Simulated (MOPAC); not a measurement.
# SnN2H4 (SMILES [NH2][Sn][NH2]) in MOPAC

Aim: energy and one-electron properties of SnN2H4.

The calculation is run with MOPAC 23.2.5.

7 further runs of the same task are left out: 7 set aside as unsound or not needed.

## (1) The molecule

The species is SnN2H4 (7 atoms), meant as a singlet with charge 0. As SMILES, `[NH2][Sn][NH2]`. Geometry: a GFN2-xTB relaxation, a rough one for these elements and not checked as a minimum. This is one conformer, not always the lowest.

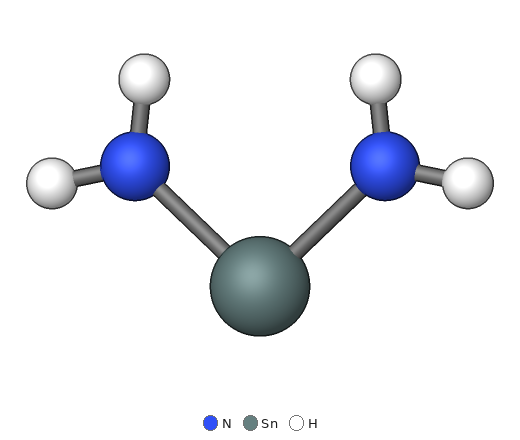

Viewed from a chosen angle; nitrogen blue, tin teal, hydrogen white.

## (2) The job

The input, h4n2sn.mop:

```
PM6-DH+ ENPART ITRY=67 1SCF EPS=2.27 VECTORS OPTIMIZE AUX(PRECISION=6) THREADS=1
H4N2Sn properties
[NH2][Sn][NH2]
N -1.235770 1 -0.301810 1 -0.795900 1
Sn -0.229660 1 1.381430 1 -0.224750 1
N 1.224530 1 0.364180 1 0.786110 1
H -0.982060 1 -1.253780 1 -0.577090 1
H -2.067380 1 -0.330160 1 -1.366380 1
H 1.296440 1 -0.637500 1 0.885160 1
H 1.993910 1 0.777640 1 1.292850 1
```

On the command line:

```
$ mopac h4n2sn.mop
```

h4n2sn.out:

```text
MOPAC v23.2.5
PM6-DH+ CALCULATION RESULTS

 *  PM6-DH+    - CORRECT DISPERSION AND HYDROGEN BOND TERMS USING PM6-DH+
 *  EPS=2.27   - USE COSMO IMPLICIT SOLVATION MODEL
 *  1SCF       - DO 1 SCF AND THEN STOP
 *  THREADS=1  - MULTI-THREADING NOT USED
 *  ITRY=      - DO A MAXIMUM OF    67 ITERATIONS FOR SCF
 *  AUX        - OUTPUT AUXILIARY INFORMATION
 *  ENPART     - ENERGY TO BE PARTITIONED INTO COMPONENTS
 *  VECTORS    - FINAL EIGENVECTORS TO BE PRINTED

          UNRECOGNIZED KEY-WORDS: (OPTIMIZE)

          IF THESE ARE DEBUG KEYWORDS, ADD THE KEYWORD "DEBUG".
 *
 *  Errors detected in keywords.  Job stopped here to avoid wasting time.
 *

 *                                                                            *
 *     Error and normal termination messages reported in this calculation     *
 *                                                                            *
 * UNRECOGNIZED KEY-WORDS: (OPTIMIZE)                                         *
 * IF THESE ARE DEBUG KEYWORDS, ADD THE KEYWORD "DEBUG".                      *
 * JOB ENDED NORMALLY                                                         *
 *                                                                            *

 TOTAL JOB TIME:             0.00 SECONDS

 == MOPAC DONE ==
```

Run time: 0.02 s. Hardware: 1 thread of Intel Xeon 6975P-C (Granite Rapids), shared host.

## (3) Diagnosis

The input was rejected.

The telling line is `UNRECOGNIZED KEY-WORDS:`. The cause is that the input text is malformed or holds a word that the program doesn't know.
